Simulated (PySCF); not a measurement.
C$_{5}$H$_{6}$F$_{2}$

```xyz
13

C     1.8768   -0.1745   -0.3344
C     0.4246   -0.1652   -0.0720
C    -0.5152   -1.0937    0.1284
C    -1.6028   -0.0703    0.2898
F    -2.6056   -0.0903   -0.6275
F    -2.2264   -0.0224    1.4966
C    -0.5218    1.0110    0.0596
H     2.3991    0.3736    0.4491
H     2.2533   -1.1929   -0.3721
H     2.0868    0.3222   -1.2811
H    -0.5392   -2.1642    0.1696
H    -0.3593    1.6625    0.9162
H    -0.6747    1.6046   -0.8399
```

Geometry: GFN2-xTB.

Computed with B3LYP/def2-SVPD, SCF density, gas phase (PySCF 2.14.0).

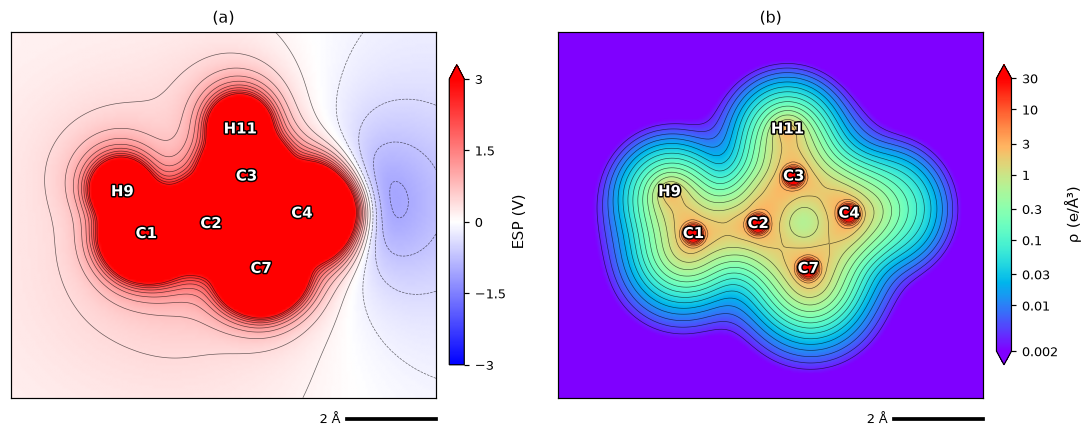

Figure 1. (a) molecular electrostatic potential; (b) total electron density on the plane of atoms C2, C1 and H9.

Read the bonding off the picture.

The section cuts through C and H sites. C–C (1.34 Å): ρ at the midpoint is about 2.3 e/Å³. C–H (1.07 Å): the density is about 2 e/Å³ at the midpoint. C–C (1.48 Å): ρ at the midpoint is about 1.8 e/Å³. C–C (1.55 Å): the density is about 1.7 e/Å³ at the midpoint. In this plane, outside the dense part of the molecule, the potential is most negative (−1.0 V) near F6, which lies off the plane.

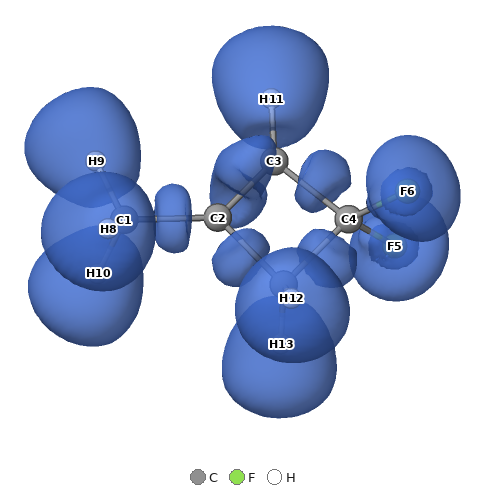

Figure 2. Isosurface of the electron localisation function at 0.75 (blue), seen at an oblique angle. Core shells and regions of very low density are left out.

Identify the bonds, lone pairs and shells in this picture.

At this value the surface marks out five regions between bonded C–C atoms (shared pairs), six regions around hydrogen nuclei and two regions on F in which the atom's valence shell and bonds are merged.


C–C (1.34 Å): the ELF peaks at about 0.90 between the atoms: a multiple bond. C–F (1.36 Å): the ELF peaks at about 0.85 between the atoms, as expected for a shared but strongly polarised pair.

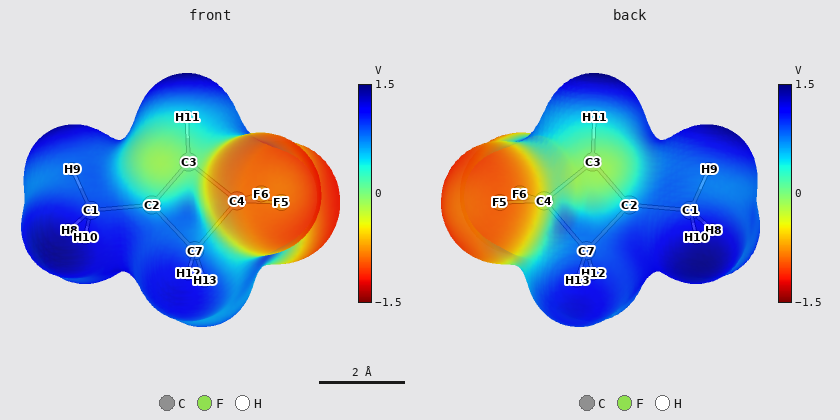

Figure 3. The electrostatic potential painted on the density surface at 0.004 e/bohr³, seen from the front and from behind; the colour scale runs from red (negative) to blue (positive).

Which sites attract a positive test charge, and which a negative one?

A positive charge is drawn to the negative regions and a negative charge to the positive ones. The most negative region (about −1.2 V, or −28 kcal/mol for a unit charge) lies over F5 and F6, the most positive (about +1.5 V, or +35 kcal/mol for a unit charge) over H8, H10 and H11.

Timing: the TDDFT B3LYP/def2-SVPD run behind this (13 atoms in its input) took 31 s of wall time on one thread of Arm Neoverse V1, with a peak memory of 0.73 GiB. The host was shared with other jobs.
